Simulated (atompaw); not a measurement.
# Be: generating and testing a PAW (atompaw) potential

Do these settings give a usable potential? It is generated, then checked for scattering, ghosts and hardness.

Method: atompaw 4.2.0.5, PBE, scalar-relativistic.

**1. The design**

The settings as typed:

| Property | Result |
| --- | --- |
| element | beryllium (Be, Z = 4) |
| type | PAW |
| frozen core | none |
| valence charge | 4 |
| reference configuration | 1s2 2s2 2p0 |
| partial waves | 1s (bound): rc 0.50 bohr; 2s (bound): rc 3.00 bohr; 2p (bound, empty): rc 3.00 bohr; 2p channel at 2.75 Ry: rc 3.00 bohr; 3d channel at 0.1 Ry: rc 3.00 bohr; 3d channel at 2.6 Ry: rc 3.00 bohr |
| local potential | troulliermartins scheme with l = 3 at 0.5 Ry, radius 2.70 bohr |
| core correction | not asked for |
| augmentation charge | sinc compensation charge, radius 2.85 bohr; PAW radius 3.00 bohr; waves and projectors: custom rrkj gramschmidtortho |

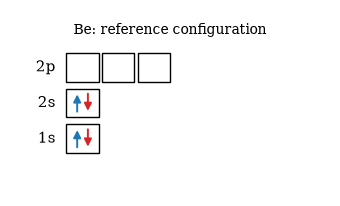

The outer shells as boxes. The arrows follow Hund's rule for the drawing; the calculation itself is spin-unpolarised.

**2. The generation run**

Be.input

```
Be 4
GGA-PBE scalarrelativistic loggrid 1500 logderivrange -10 5 376
2 2 0 0 0 0
2 1 0
0 0 0
v
v
v
2
3.00 2.85 2.70 1.85
n
y
2.75
n
y
0.1
y
2.6
n
custom rrkj gramschmidtortho sinc
3 0.5 troulliermartins
0.50
3.00
3.00
3.00
3.00
3.00
PWSCFOUT
UPFDX 0.0125d0 UPFXMIN -7.d0 UPFZMESH 4.d0
END
```

Launch:

```console
$ atompaw < Be.input > Be.log
```

What the program wrote to the file Be (summary file):

```text
 Completed calculations for Be (AE)

 Exchange-correlation type: GGA, Perdew-Burke-Ernzerhof

 Radial integration grid is logarithmic 
 r0 =   1.7861479E-03 h =   7.1445917E-03   n =      1500 rmax =   8.0000000E+01

 Scalar relativistic calculation

 AEatom converged in  21 iterations
   nz     =   4.00
   delta  =       1.317533705454E-18

 All Electron Orbital energies:         
  n  l      occupancy      energy
  1  0      2.0000000E+00 -7.8065188E+00
  2  0      2.0000000E+00 -4.1230618E-01
  2  1      0.0000000E+00 -1.4834216E-01

 Total energy
   Total                    :      -29.26574374827557

 ---
 Completed calculations for Be (SC)

 Exchange-correlation type: GGA, Perdew-Burke-Ernzerhof

 Radial integration grid is logarithmic 
 r0 =   1.7861479E-03 h =   7.1445917E-03   n =      1500 rmax =   8.0000000E+01

 Scalar relativistic calculation

 SCatom converged in   1 iterations
   nz     =   4.00
   delta  =       1.556512530539E-20

 Valence Electron Orbital energies:         
  n  l      occupancy      energy
   1  0      2.0000000E+00 -7.8065188E+00
   2  0      2.0000000E+00 -4.1230618E-01
   2  1      0.0000000E+00 -1.4834216E-01

 Total energy
   Total                    :      -29.26574374827205
   Valence                  :      -29.26574374827205

 PAW parameters: 
       lmax =            2
         rc =    3.0104459872666647     
        irc =         1041
   rc_shape =    2.8635029024987455     
    rc_vloc =    2.7043247246753355     
    rc_core =    1.8512938943004518     
   Vloc: Norm-conserving Troullier-Martins with l= 3;e=   5.0000E-01
   Projector type: RRKJ pseudization + Gram-Schmidt ortho.
   Sinc^2 compensation charge shape zeroed at   2.8635E+00

 Number of basis functions     6
 No.   n  nodes  l      Energy         Cp coeff         Occ
  1    1    0    0   -0.7806519E+01  0.1000000E+01  0.2000000E+01
  2    2    1    0   -0.4123062E+00  0.8812780E+00  0.2000000E+01
  3    2    0    1   -0.1483422E+00  0.1000000E+01  0.0000000E+00
  4  999    1    1    0.2750000E+01 -0.2234979E+00  0.0000000E+00
  5  999    0    2    0.1000000E+00  0.1000000E+01  0.0000000E+00
  6  999    1    2    0.2600000E+01 -0.1399288E+01  0.0000000E+00

 Eigenvalues of overlap operator (in the basis of projectors):
    1        7.81497470E-03
    2        6.35128086E-01
    3        2.28217302E+00
    4        7.05880167E+00
    5        6.86676707E+01
    6        2.70642736E+02

 Orbital leakage outside PAW augmentation regions
   orb  is_core?  %out_of_sphere
   1 0    F           0.00
   2 0    F          30.47
   2 1    F          47.08

 Summary of PAW energies
   Total valence energy     :    -29.26577489877740
   Smooth energy            :     11.33138762099702
   One center               :    -40.59716251977443
   Smooth kinetic           :     19.24769563546581
   Vloc energy              :     -6.03273448794730
   Smooth exch-corr         :     -4.77415446362176
   One-center xc            :     -0.66534087878111
```

Wall time 0.83 s (1 thread of Intel Xeon Platinum 8375C at 2.90GHz, shared host).

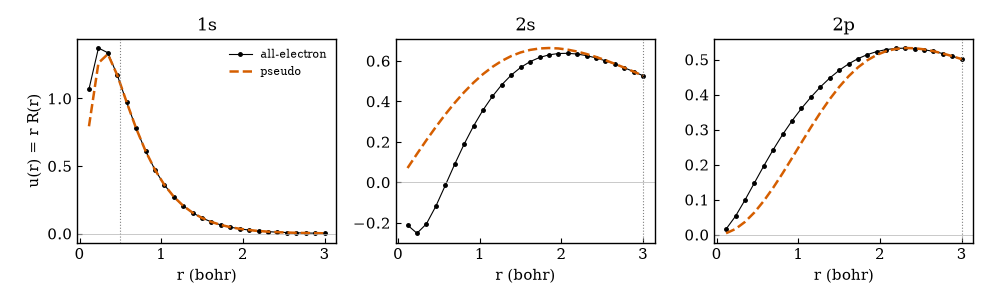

Bound waves of the atom and their pseudo partners (1s, 2s, 2p), with the matching radii dotted. The curves join 26 sampled radii.

**3. Scattering by logarithmic derivatives**

Taken from the files of the generation run. The phase is arctan(r·u′/u) with u = r·R, unwrapped, with energies in Ry. A pole is an energy at which the radial function vanishes at the test radius. The pseudo phase is shifted by a multiple of π to meet the all-electron one at the reference energy. Levels narrower than the energy grid can be missing from the poles. The last column is the largest difference on the grid between −1 and +1 Ry.

```tsv
channel	radius (bohr)	reference (Ry)	poles AE	poles PS	energies with phases within 0.05 rad (Ry)	largest difference near zero (rad)
s	3.01	-0.41	0.21, 4.60	0.20, 4.48	below 1.3	0.015
p	3.01	-0.15	0.48, 4.02	0.47, 3.79	below 1.5	0.011
d	3.01	0.10	2.41	2.41	below 4.3	0.001
```

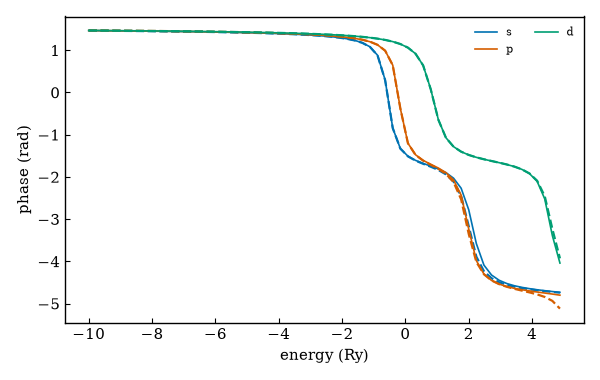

Phases by channel: all-electron solid, pseudo dashed.

**4. Plane-wave convergence, by spherical Bessel functions**

This step uses the generator's waves and projectors in a separate script. Basis: spherical Bessel functions vanishing at 20 bohr, q² up to the cutoff; potential fixed at the reference.

All-electron valence levels (Ry): 1s -7.8065, 2s -0.4123, 2p -0.1483. The lowest levels of each channel (Ry) by cutoff; the last column sums, over occupied levels, occupation times the distance from the level at 400 Ry. A positive value is a state of the box, at any cutoff.

```
cutoff (Ry)     s #1     s #2     p #1    d #1    f #1  Σ f·Δε (mRy)
          8  -0.4123  -0.0060  -0.1482  0.0651  0.1135       14788.0
         15  -1.8702  -0.4123  -0.1483  0.0651  0.1135       11872.2
         25  -4.1053  -0.4123  -0.1484  0.0651  0.1135        7402.1
         40  -5.9751  -0.4123  -0.1484  0.0651  0.1135        3662.5
         55  -6.8262  -0.4123  -0.1484  0.0651  0.1135        1960.1
         80  -7.4124  -0.4123  -0.1484  0.0651  0.1135         787.7
        110  -7.6878  -0.4123  -0.1484  0.0651  0.1135         236.9
        160  -7.7929  -0.4123  -0.1484  0.0651  0.1135          26.8
        200  -7.8046  -0.4123  -0.1484  0.0651  0.1135           3.4
        230  -7.8057  -0.4123  -0.1484  0.0651  0.1135           1.1
        260  -7.8059  -0.4123  -0.1484  0.0651  0.1135           0.8
        350  -7.8061  -0.4123  -0.1484  0.0651  0.1135           0.3
        400  -7.8063  -0.4123  -0.1484  0.0651  0.1135           0.0
```

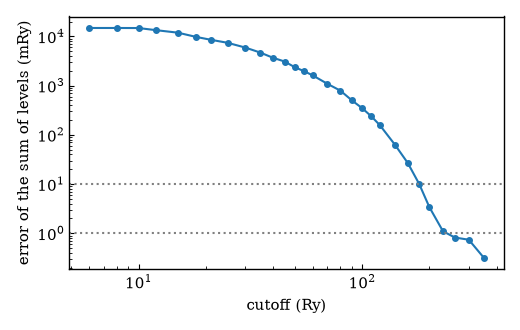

Occupation-weighted error of the valence levels against the cutoff; the dotted lines mark 10 and 1 mRy.

The sum stays within 10 mRy from 200 Ry and within 1 mRy from 260 Ry. The sum leaves out empty levels, which can need more. Ghost test: no level below the all-electron spectrum of its channel (s, p, d, f tested).

**5. Results**

```
                                                quantity                     value
               cutoffs for 10 and 1 mRy, occupied levels         200 Ry and 260 Ry
                                            bound ghosts                none found
largest phase difference near zero energy, channels read                 0.015 rad
         lowest eigenvalue of the overlap (Bessel basis)                 0.582 (s)
        share of valence orbitals outside the PAW sphere  1s 0 %, 2s 30 %, 2p 47 %
                                                UPF file                   written
```

In words: By its cutoff, 200 Ry for the looser tolerance, it is very hard. The slowest level is 1s: taken alone it needs 230 Ry to come within 1 mRy, against 6 Ry or less for 2s. It is free of bound ghosts as far as tested. Near zero energy the phases of the channels with partial waves agree within 0.015 rad.
